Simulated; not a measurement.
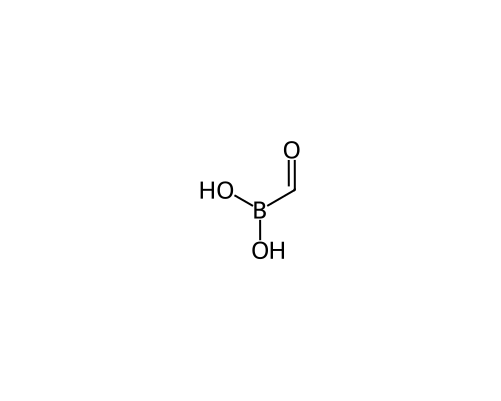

Source: calculation with the program.

Skeletal drawing of a molecule.

Q: Transcribe the drawing into SMILES.

A: O=CB(O)O

Q: Give the formula, hydrogens included.

A: CH3BO3.

Q: An optimisation with PBE0-D4/def2-TZVP gave a structure of which point group?

A: Cs. Other conformers may differ.

The PBE0-D4/def2-TZVP relaxation behind this (8 atoms in its input) needed 15 s (wall time) on 2 threads of Intel Xeon 6975P-C. The host was shared with other jobs. The program was a development build.
